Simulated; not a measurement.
Single-point calculation, with input and output: MnCu$_{3}$

The run: single-point calculation of MnCu$_{3}$ (Cmmm, 4 atoms in the cell). Method and program: DFT, PBE, plane waves, PAW, spin-polarised.

The structure was made by a generator, so it may or may not be a known phase. Figures and captions count atoms from 1; the log counts them from 0 in places.

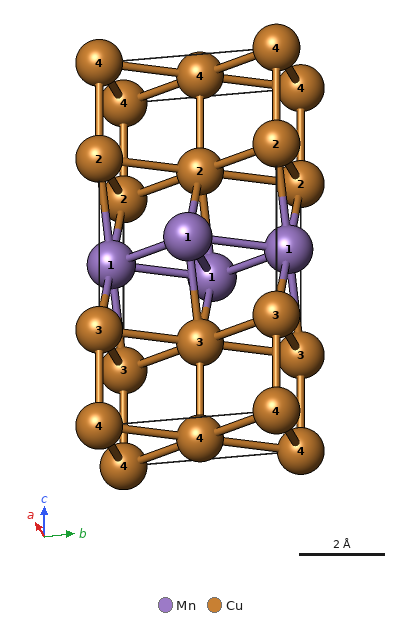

**Figure 1.** The structure (ball-and-stick view of the cell 2 times as large as that of the calculation, set on its symmetry axes, seen at an oblique angle; atoms are numbered from 1 in the order of the input).

## Input
```yaml
crystal:
  lattice:
    - [1.2901783727, -2.1394480751, 0.0]
    - [1.2901783727, 2.1394480751, 0.0]
    - [0.0, 0.0, 9.2317025053]
  atoms:
    - { symbol: Mn, position: [0.5, 0.5, 0.5], spin: 3.47 }
    - { symbol: Cu, position: [0.0, 0.0, 0.7356685157] }
    - { symbol: Cu, position: [0.0, 0.0, 0.2643314843] }
    - { symbol: Cu, position: [0.0, 0.0, 0.0] }
basis:
  ecutwfc: 420
  precision: f64
kpoints:
  mp_grid: { grid: [18, 18, 6] }
hamiltonian:
  xc: pbe
scf:
  occupations: { method: tetrahedron }
  eigensolver: { kind: davidson }
output:
  forces: true
  eigenvalues: true
  stress: true
magnetization:
  spin_polarized: true
```

Run as:
```bash
dft run input.yaml --threads 4 --pin off --max-ram 8192MiB --backend cpu --events-out ev --progress --plain --runs-dir out
```

## Output
```
Warning: output.forces, output.stress, relax.cell or npt_langevin: where a Kohn–Sham band that disperses or a degenerate level is filled in part under the method tetrahedron, the forces or the stress that this run publishes need not agree with its energy (scf.occupations.method in the input reference, under Limitations); prefer a smearing scheme for the forces or the stress
Engine: dft, x86_64-unknown-linux-gnu
Pseudopotentials: kind: paw
Pseudopotential: Mn, paw, valence charge 15, recommended cutoff 420 eV (normal), Mn.paw
Pseudopotential: Cu, paw, valence charge 19, recommended cutoff 420 eV (normal), Cu.paw
Functional definition: PBE
  parameter kappa = 0.804
  parameter beta = 0.06672455060314922
  exchange = pbe_x(kappa = kappa, mu = beta*pi^2/3)
  correlation = pbe_c(beta = beta)
davidson cushion auto → on  (no smearing: the cushion is to keep the highest requested band from converging to the state above it; pin scf.eigensolver.cushion to override)
Crystal: 4 atoms, lattice volume = 50.964 Å³
Basis set: ecut = 420 eV, 977 PW (Γ), exchange–correlation on 36×36×128 points (8 copies of the dense FFT grid, shifted against one another)
Bands: 46, of which v1, the nominal top of the filled ones, is band 36 counted from 1 (35 counted from 0)
Symmetry: 8 space group operations
Space group: Cmmm (ITA 65), of the structure as read, at distance tolerance 3.7e-5 Å
Magnetic group: BNS 65.481 (UNI 579), of the structure as read, at distance tolerance 3.7e-5 Å
k-points: 364 of 1944
Non-local potential: Mn, projectors of the file, l = 0: 3, l = 1: 2, l = 2: 3, l = 3: 1
Non-local potential: Cu, projectors of the file, l = 0: 3, l = 1: 2, l = 2: 3, l = 3: 1
PAW form: soft (Blöchl's): semilocal exchange-correlation on the pseudo side does not see the compensation charge
PAW one-centre angular grid: Mn, 590 points (default); XC on 64 Gauss nodes
PAW one-centre angular grid: Cu, 590 points (default); XC on 64 Gauss nodes
Initial density: superposition of atomic densities (chi_scale 0.1, normalization cell)
Starting moments: Σ|m| = 3.47 μB on 1 of 4 sites
Initial wavefunctions: pseudopotential atomic-orbital guess
Functional: x = pbe(κ = 0.804, μ = 0.2195149727645171), c = pbe(β = 0.06672455060314922)
SCF iter   1: F=—  HF=-23784.103372 eV  |F-HF|=—  |Δ(HF+E_count)|=         —  Δρ=4.12e-1 (↑2.69e-1 ↓4.12e-1)  dr2=4.02e2  dr2_m=7.87e0  M=0.749 μB ∫|m|=0.864 μB  β_m=0.30  ethr=1.00e-1  ⟨swp⟩=5.4  Hψ=102374  notcnv=0
preconditioner: auto → Kerker (q_TF=auto, 2.890 Å⁻¹)  [metal: no gap  n_scr=12 (ndim 8)  ℏωp=32.9 eV  f_vac=0.000]
spin=Collinear: Kerker preconditioning applied to the charge; magnetization (m = ρ↑ − ρ↓) channel mixes plain (no charge-response kernel on spin).
SCF iter   2: F=—  HF=-23785.334832 eV  |F-HF|=—  |Δ(HF+E_count)|=    1.23e0  Δρ=2.86e-1 (↑2.86e-1 ↓1.50e-1)  dr2=9.39e1  dr2_m=3.55e0  M=1.058 μB ∫|m|=1.165 μB  β_m=0.30  ethr=1.00e-1  ⟨swp⟩=3.1  Hψ=86564  notcnv=0  defer=9
iter 3 solved again at ethr=5.51e-3 eV; its pass at ethr=1.00e-1 eV (dr2=3.96e0 eV) is discarded
SCF iter   3: F=—  HF=-23774.060585 eV  |F-HF|=—  |Δ(HF+E_count)|=    1.13e1  Δρ=7.01e-2 (↑7.01e-2 ↓4.46e-2)  dr2=3.66e0  dr2_m=2.27e-1  M=1.809 μB ∫|m|=1.880 μB  β_m=0.30  ethr=5.51e-3  ⟨swp⟩=2.6  Hψ=149259  notcnv=0  defer=5
SCF iter   4: F=—  HF=-23774.568326 eV  |F-HF|=—  |Δ(HF+E_count)|=   5.08e-1  Δρ=1.20e-1 (↑1.20e-1 ↓1.19e-1)  dr2=6.35e1  dr2_m=1.35e-1  M=2.229 μB ∫|m|=2.304 μB  β_m=1.00  ethr=5.08e-3  ⟨swp⟩=3.1  Hψ=98511  notcnv=0  defer=3
SCF iter   5: F=—  HF=-23773.673429 eV  |F-HF|=—  |Δ(HF+E_count)|=   8.95e-1  Δρ=6.66e-2 (↑6.66e-2 ↓4.49e-2)  dr2=1.52e1  dr2_m=1.12e-1  M=2.328 μB ∫|m|=2.442 μB  β_m=1.00  ethr=5.08e-3  ⟨swp⟩=2.0  Hψ=74260  notcnv=0  defer=2
SCF iter   6: F=—  HF=-23774.191150 eV  |F-HF|=—  |Δ(HF+E_count)|=   5.18e-1  Δρ=9.85e-2 (↑9.85e-2 ↓7.16e-2)  dr2=1.98e1  dr2_m=3.73e-1  M=1.724 μB ∫|m|=1.880 μB  β_m=0.30  ethr=5.08e-3  ⟨swp⟩=3.0  Hψ=83099  notcnv=0  defer=6
SCF iter   7: F=—  HF=-23773.183210 eV  |F-HF|=—  |Δ(HF+E_count)|=    1.01e0  Δρ=2.16e-2 (↑2.16e-2 ↓1.85e-2)  dr2=2.75e-1  dr2_m=7.57e-2  M=2.262 μB ∫|m|=2.391 μB  β_m=1.00  ethr=5.08e-3  ⟨swp⟩=3.0  Hψ=77521  notcnv=0  defer=1
SCF iter   8: F=—  HF=-23773.215142 eV  |F-HF|=—  |Δ(HF+E_count)|=   3.19e-2  Δρ=2.05e-2 (↑1.79e-2 ↓2.05e-2)  dr2=8.03e-1  dr2_m=2.35e-3  M=2.303 μB ∫|m|=2.445 μB  β_m=1.00  ethr=3.82e-4  ⟨swp⟩=2.6  Hψ=75101  notcnv=0  defer=3
SCF iter   9: F=—  HF=-23773.173325 eV  |F-HF|=—  |Δ(HF+E_count)|=   4.18e-2  Δρ=1.43e-2 (↑1.43e-2 ↓1.18e-2)  dr2=7.34e-1  dr2_m=7.15e-3  M=2.370 μB ∫|m|=2.509 μB  β_m=0.30  ethr=3.82e-4  ⟨swp⟩=2.9  Hψ=77257  notcnv=0  defer=2
Mixer restart at iter 9: flushing history
spin-set hold released at iteration 9 (site moments contracting): the magnetisation degrees of freedom join the quasi-Newton model from the next iteration; the mixer history was flushed
SCF iter  10: F=—  HF=-23773.172961 eV  |F-HF|=—  |Δ(HF+E_count)|=   3.64e-4  Δρ=7.13e-3 (↑4.40e-3 ↓7.13e-3)  dr2=4.94e-2  dr2_m=1.96e-3  M=2.374 μB ∫|m|=2.517 μB  β_m=0.28  ethr=3.82e-4  ⟨swp⟩=2.5  Hψ=74957  notcnv=0  defer=1
SCF iter  11: F=—  HF=-23773.172377 eV  |F-HF|=—  |Δ(HF+E_count)|=   5.84e-4  Δρ=5.04e-3 (↑5.04e-3 ↓3.67e-3)  dr2=5.93e-2  dr2_m=5.81e-3  M=2.404 μB ∫|m|=2.548 μB  β_m=0.15  ethr=6.87e-5  ⟨swp⟩=3.0  Hψ=76426  notcnv=0
SCF iter  12: F=—  HF=-23773.177837 eV  |F-HF|=—  |Δ(HF+E_count)|=   5.46e-3  Δρ=4.29e-3 (↑2.84e-3 ↓4.29e-3)  dr2=1.36e-2  dr2_m=4.32e-3  M=2.429 μB ∫|m|=2.577 μB  β_m=0.26  ethr=6.87e-5  ⟨swp⟩=2.0  Hψ=74256  notcnv=0
SCF iter  13: F=—  HF=-23773.185461 eV  |F-HF|=—  |Δ(HF+E_count)|=   7.62e-3  Δρ=3.93e-3 (↑2.94e-3 ↓3.93e-3)  dr2=2.08e-3  dr2_m=5.16e-3  M=2.513 μB ∫|m|=2.667 μB  β_m=0.38  ethr=1.89e-5  ⟨swp⟩=2.9  Hψ=76781  notcnv=0
SCF iter  14: F=—  HF=-23773.187616 eV  |F-HF|=—  |Δ(HF+E_count)|=   2.15e-3  Δρ=2.28e-3 (↑1.42e-3 ↓2.28e-3)  dr2=6.09e-3  dr2_m=9.85e-4  M=2.567 μB ∫|m|=2.726 μB  β_m=0.52  ethr=2.89e-6  ⟨swp⟩=3.2  Hψ=83479  notcnv=0
SCF iter  15: F=—  HF=-23773.187742 eV  |F-HF|=—  |Δ(HF+E_count)|=   1.26e-4  Δρ=4.85e-4 (↑4.85e-4 ↓4.41e-4)  dr2=8.53e-4  dr2_m=4.61e-5  M=2.599 μB ∫|m|=2.762 μB  β_m=0.64  ethr=2.89e-6  ⟨swp⟩=2.6  Hψ=75354  notcnv=0
SCF iter  16: F=—  HF=-23773.187777 eV  |F-HF|=—  |Δ(HF+E_count)|=   3.53e-5  Δρ=2.16e-4 (↑2.16e-4 ↓1.72e-4)  dr2=2.03e-4  dr2_m=4.20e-6  M=2.612 μB ∫|m|=2.775 μB  β_m=0.80  ethr=1.18e-6  ⟨swp⟩=2.5  Hψ=74904  notcnv=0
SCF iter  17: F=—  HF=-23773.187818 eV  |F-HF|=—  |Δ(HF+E_count)|=   4.08e-5  Δρ=3.22e-4 (↑2.50e-4 ↓3.22e-4)  dr2=2.96e-4  dr2_m=2.39e-6  M=2.609 μB ∫|m|=2.773 μB  β_m=0.64  ethr=2.82e-7  ⟨swp⟩=3.0  Hψ=86824  notcnv=0
SCF iter  18: F=—  HF=-23773.187790 eV  |F-HF|=—  |Δ(HF+E_count)|=   2.82e-5  Δρ=1.11e-4 (↑1.11e-4 ↓1.07e-4)  dr2=5.59e-5  dr2_m=1.16e-7  M=2.610 μB ∫|m|=2.774 μB  β_m=0.53  ethr=2.82e-7  ⟨swp⟩=2.1  Hψ=74350  notcnv=0
SCF iter  19: F=—  HF=-23773.187803 eV  |F-HF|=—  |Δ(HF+E_count)|=   1.35e-5  Δρ=2.33e-5 (↑2.33e-5 ↓1.72e-5)  dr2=1.67e-6  dr2_m=3.97e-8  M=2.610 μB ∫|m|=2.774 μB  β_m=0.70  ethr=7.77e-8  ⟨swp⟩=2.0  Hψ=74258  notcnv=0
SCF iter  20: F=—  HF=-23773.187802 eV  |F-HF|=—  |Δ(HF+E_count)|=   8.32e-7  Δρ=2.45e-5 (↑2.45e-5 ↓1.11e-5)  dr2=9.82e-7  dr2_m=4.88e-8  M=2.611 μB ∫|m|=2.774 μB  β_m=0.67  ethr=2.32e-9  ⟨swp⟩=3.9  Hψ=93258  notcnv=0
SCF iter  21: F=—  HF=-23773.187803 eV  |F-HF|=—  |Δ(HF+E_count)|=   1.07e-6  Δρ=1.68e-5 (↑1.68e-5 ↓7.87e-6)  dr2=5.16e-7  dr2_m=1.78e-8  M=2.610 μB ∫|m|=2.774 μB  β_m=0.60  ethr=1.36e-9  ⟨swp⟩=2.8  Hψ=75535  notcnv=0
SCF iter  22: F=-23773.187803 eV  HF=-23773.187803 eV  |F-HF|=7.62e-8  |Δ(HF+E_count)|=   6.56e-7  Δρ=8.62e-6 (↑7.81e-6 ↓8.62e-6)  dr2=7.81e-8  dr2_m=1.17e-9  M=2.610 μB ∫|m|=2.774 μB  ethr=7.16e-10  ⟨swp⟩=2.0  Hψ=74256  notcnv=0
SCF 1 converged in 22 iterations: F = -23773.187803 eV  dr2 = 7.81e-8
  Residual-converged pass: ⟨swp⟩=2.9  Hψ=74037  notcnv=0  max |occ|·‖R‖ = 6.7e-6 eV (tolerance 6.7e-6 eV)  dr2=8.49e-8  dr2_m=1.20e-9  dr2_onsite=3.14e-8  max |Δocc| = 1.1e-10
  greatest PAW one-centre occupation: 1.001 electrons in one spin orbital (limit 2), on the Mn atom at site 0 (counted from 0), in its partial waves of l = 1
```

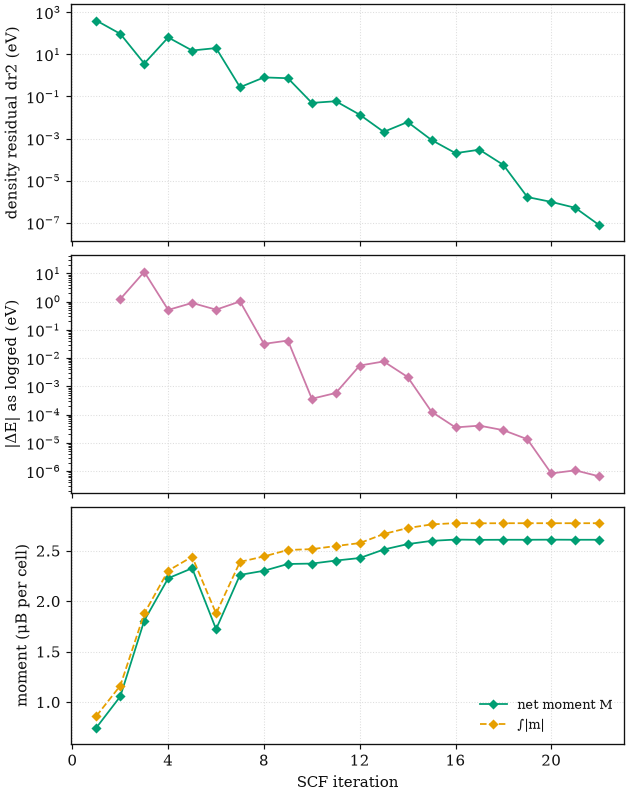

**Figure 2.** Convergence of the self-consistent field: density residual dr2, size of the energy change and magnetic moment against the SCF iteration. The residual falls unevenly and jumps up by a factor of two or more 3 times on the way down. The net moment goes from 0.7 to 2.6 μB per cell.

```
this state was not tested for a lower state beside it, because cold or Methfessel-Paxton smearing, or corrected tetrahedra, fill the levels in a way that the test cannot read (fill_not_monotonic; see scf.lower_state_search)
SCF converged after 22 iterations
Magnetization: 2.6105 μB (37.3052 up, 34.6948 down)
Absolute magnetization: 2.7826 μB (∫|ρ↑−ρ↓|, with the PAW one-centre terms)
Spin contamination: 0.1207 ħ² per cell (⟨S²⟩ above its minimum at these occupations)
Per-site moments (μB) at R_I (Å): [(2.4157992969561963, 1.0305731375733174), (0.04646948480865574, 1.0065947206598156), (0.04646948480865589, 1.0065947206598156), (-0.0006418523885668142, 1.0065947206598156)]
Free energy (F): -23773.187803 eV
Harris-Foulkes:  -23773.187803 eV  (|F-HF|=7.62e-8)
Internal energy: -23773.187800 eV  (E = F + TS)
E sigma→0 (E₀):  -23773.187803 eV
Entropy (-TS):   -0.000003 eV (-0.001 meV/atom)
Fermi energy:    15.566781 eV
--- Per-component energies (eV) ---
  E_band       = -1360.733623
  E_kinetic    = 1204.433825
  E_local      = -14581.056395  (includes V_loc(G=0)·N_el)
  E_nonlocal   = 1413.684018
  E_hartree    = 6375.311751
  E_xc         = -381.392783
  E_vxc        = -490.916055  (∫ρ·V_xc dr)
  E_paw        = -6290.539874  (= ΣΔE_a)
  E_vpaw       = -1657.498800  (= ΣTr[D̂ρ^β])
  E_aug_tail   = 0.000857  (compensation charges beyond the density's cutoff)
  E_ewald      = -11513.629200
  E_smearing   = -0.000003  (= −TS)
  E_closure    = -0.000000  (closes the sum)
  Σ components = -23773.187803   (vs F -23773.187803, Δ=0.00e0)
--- Forces (eV/Å), atoms counted from 1 ---
  atom   1  Mn     0.00000000     0.00000000     0.00000000
  atom   2  Cu     0.00000000     0.00000000    -0.00350443
  atom   3  Cu    -0.00000000     0.00000000     0.00350443
  atom   4  Cu    -0.00000000     0.00000000     0.00000000
  max |Σ_I F_I| component: 1.45e-28 eV/Å
--- Stress (GPa, compression-positive) ---
        0.082703       0.000000       0.000000
        0.000000      -0.010764       0.000000
        0.000000       0.000000      -0.099938
  P = ⅓ Tr σ = -0.0093 GPa (-0.093 kbar)
--- Band table (eV; the first three rows and the last of 728) ---
  k-point 0 ↑: bands = ["-96.9626", "-96.9626", "-96.7439", "-64.5439", "-54.3655", "-54.3608", "-54.2864", "-54.2864", "-54.2457", "-54.2457", "-54.1028", "-54.0749", "-54.0727", "-33.3997", "-33.0060", "-32.9213", "6.9360", "8.5109", "8.8551", "10.7386", "11.8458", "12.1423", "12.6179", "12.6645", "12.6838", "12.8490", "12.9470", "13.1178", "13.2312", "13.2682", "13.4992", "13.5221", "13.6428", "13.8396", "13.8817", "13.9906", "14.1296", "14.3089", "15.3007", "15.4190", "18.2914", "24.8504", "26.0055", "34.7238", "35.7981", "37.5604"]
  k-point 1 ↑: bands = ["-96.9626", "-96.9626", "-96.7439", "-64.5439", "-54.3655", "-54.3609", "-54.2864", "-54.2864", "-54.2458", "-54.2457", "-54.1029", "-54.0749", "-54.0727", "-33.3997", "-33.0060", "-32.9213", "6.9867", "8.1641", "9.2362", "10.6880", "11.8215", "12.1885", "12.6207", "12.6609", "12.6980", "12.8498", "12.9432", "13.1242", "13.2257", "13.2806", "13.4977", "13.5001", "13.6413", "13.8396", "13.8948", "13.9411", "13.9912", "14.3131", "15.3006", "15.4177", "18.6085", "23.7811", "27.1711", "33.9457", "35.8156", "37.6379"]
  k-point 2 ↑: bands = ["-96.9627", "-96.9626", "-96.7439", "-64.5439", "-54.3654", "-54.3610", "-54.2864", "-54.2864", "-54.2457", "-54.2457", "-54.1029", "-54.0749", "-54.0727", "-33.3997", "-33.0060", "-32.9213", "7.1353", "7.7544", "9.7290", "10.5273", "11.7841", "12.2778", "12.6283", "12.6517", "12.7533", "12.8514", "12.9356", "13.1366", "13.2069", "13.3158", "13.4415", "13.5019", "13.5728", "13.6383", "13.8395", "13.9183", "13.9926", "14.3147", "15.3004", "15.4152", "19.3614", "22.4611", "28.8140", "32.4094", "35.8532", "37.5894"]
  k-point 363 ↓: bands = ["-96.8722", "-96.8722", "-96.7270", "-61.7729", "-54.2815", "-54.2813", "-54.2634", "-54.2574", "-54.2488", "-54.2488", "-54.1763", "-54.0988", "-54.0813", "-30.9849", "-30.7024", "-30.3557", "11.1940", "11.2303", "11.5125", "11.6582", "11.7302", "12.1437", "12.3377", "12.6570", "13.0860", "13.1739", "13.7239", "14.0362", "14.0774", "14.1163", "14.2364", "14.2383", "14.3622", "16.0438", "16.7552", "16.9100", "17.3103", "18.7472", "19.2774", "20.0685", "20.2073", "21.1127", "21.1220", "22.9204", "28.6321", "28.7006"]
```

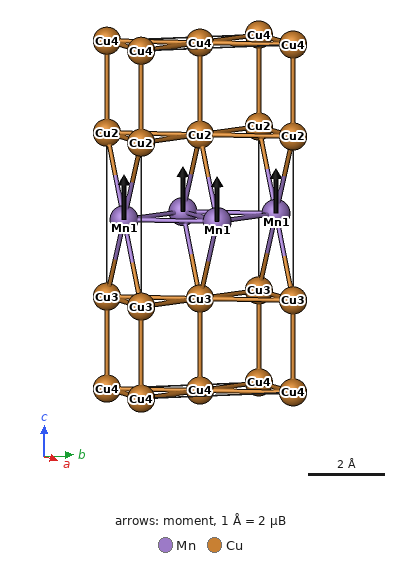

**Figure 3.** Magnetic moments of the sites as black arrows (ball-and-stick view of the cell 2 times as large as that of the calculation, set on its symmetry axes, seen slightly off an axis; atoms are numbered from 1 in the order of the input); small moments hardly show. The run is collinear, so the axis drawn is arbitrary. Site moments: Mn1 (2.42 μB). They are counted near the atoms and needn't add up to the moment of the cell.

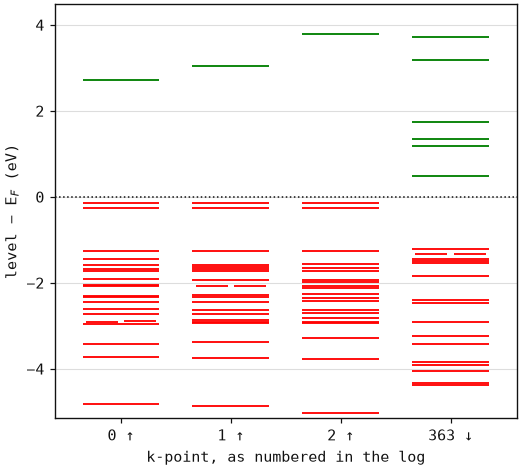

**Figure 4.** Kohn–Sham levels near the Fermi level (dotted) at the few k-points that the log prints; levels within 0.02 eV of each other stand side by side. The system is metallic on the full mesh.

## Key numbers

| quantity | value |
| --- | --- |
| outcome | converged |
| space group (tolerance 0.01 Å) | Cmmm (65) |
| electrons treated | 72 |
| free energy | −23773.1878 eV |
| Fermi energy | 15.567 eV |
| gap on the k-point mesh | none (metallic) |
| net moment of the cell | 2.61 μB |
| integrated absolute moment | 2.78 μB |
| pressure | −0.01 GPa |
| largest force (length of the vector) | 0.004 eV/Å |
| hardware | 4 threads of Intel Xeon (Granite Rapids), 192 GiB of memory available, shared host |
| wall time | 32 s (CPU time 2.1 min) |
| peak memory | 1.2 GiB |

## Remarks

Settings chosen away from the usual ones: scf.eigensolver.kind set to davidson; basis.precision set to f64; scf.occupations.width removed; scf.occupations.method set to tetrahedron (from gaussian). Warnings of the run: the state was not tested for a lower one; forces and stress from tetrahedron occupations may miss the slope of the energy.
